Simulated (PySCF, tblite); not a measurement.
**C₇H₁₄N₂O: geometry, infrared bands and NMR shifts**

Wanted: the infrared bands and NMR shifts of C₇H₁₄N₂O (`CCC(=O)N(C)C/C=N\C`), by calculation.

Computed with tblite 0.8.0 and PySCF 2.14.0, with density-fitted response routines of our own, on a single molecule in the gas phase. Atoms are numbered from 0 throughout.

**1. The starting structure**

24 atoms, charge 0, multiplicity 1; geometry from: force field or distance geometry start.

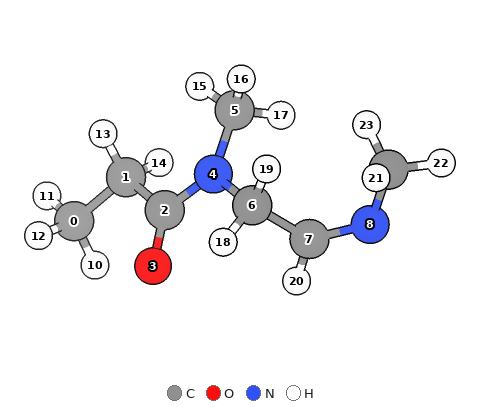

The starting geometry (carbon grey, oxygen red, nitrogen blue, hydrogen white), atoms numbered.

**2. Relaxing the molecule with GFN2-xTB**

Job settings and geometry (Å):

```
{"job": {"kind": "relax", "xc": "GFN2-xTB", "basis": "xTB"}, "charge": 0, "multiplicity": 1}
C     -3.766800    -0.365600    -0.243900
C     -2.467900     0.369900    -0.012600
C     -1.288400    -0.591500     0.212300
O     -1.453900    -1.801600     0.165800
N     -0.048700    -0.024000     0.441900
C      0.246200     1.401200     0.357900
C      1.092400    -0.920300     0.608400
C      1.704400    -1.207000    -0.742400
N      2.853500    -0.837800    -1.195800
C      3.717000    -0.060700    -0.326500
H     -3.718900    -0.999400    -1.135000
H     -4.591800     0.352400    -0.387600
H     -4.037800    -1.000000     0.618600
H     -2.561600     0.996100     0.883400
H     -2.249800     1.009200    -0.866400
H     -0.647600     2.023600     0.391600
H      0.880300     1.681900     1.215800
H      0.790100     1.591700    -0.570200
H      0.761100    -1.875400     1.039300
H      1.805500    -0.473500     1.317300
H      1.060200    -1.797500    -1.425300
H      4.012000    -0.626600     0.558600
H      4.644600     0.191500    -0.863800
H      3.254200     0.880400    -0.034100
```

Run with:

```
$ OMP_NUM_THREADS=1 python probes_run.py task.json out
```

One launch serves the whole session: the jobs run in the order shown.

**Question.** This job is followed by: GFN2-xTB harmonic vibrations, gas phase; GIAO PBE0/pcSseg-1 NMR shielding, non-relativistic, gas phase. What will the session give for the following? strongest single infrared mode (GFN2-xTB); zero-point energy (GFN2-xTB); 13C shifts against TMS (PBE0/pcSseg-1); 1H shifts against TMS (PBE0/pcSseg-1, means over atoms taken as alike); 17O shifts against H2O (PBE0/pcSseg-1); 15N shifts against NH3 (PBE0/pcSseg-1).

As calculated:

| quantity | value |
| --- | --- |
| strongest single infrared mode (GFN2-xTB) | 1720 cm⁻¹, 481 km/mol |
| zero-point energy (GFN2-xTB) | 127.3 kcal/mol |
| 13C shifts against TMS (PBE0/pcSseg-1) | 175.5, 170.2, 47.3, 41.5, 35.4, 29.5, 11.1 ppm |
| 1H shifts against TMS (PBE0/pcSseg-1, means over atoms taken as alike) | 7.58, 4.48, 3.63, 3.04, 2.20, 1.25 ppm |
| 17O shifts against H2O (PBE0/pcSseg-1) | 413.0 ppm |
| 15N shifts against NH3 (PBE0/pcSseg-1) | 389.4, 120.5 ppm |

**Reading.** Relaxing lowered the energy by 0.257 eV in 168 steps; the close pair that moved most is C7–N8, from 1.289 to 1.254 Å. All 66 modes are real, so the xTB geometry is a minimum. The strongest single mode, at 1720 cm⁻¹, moves mainly C2 and O3. Unscaled tight-binding wavenumbers are off by several per cent, some by more. Its intensities can rank the bands wrongly. At PBE0/pcSseg-1: The largest span, 788 ppm, is at N8, where the paramagnetic term is -447 ppm.

Wall-clock, with 24 atoms in the input: PBE0/pcSseg-1 NMR shielding in PySCF, 76 s, on one thread of Arm Neoverse V1. Time covers all that its run computed. The hosts were shared with other jobs, which can slow a run.
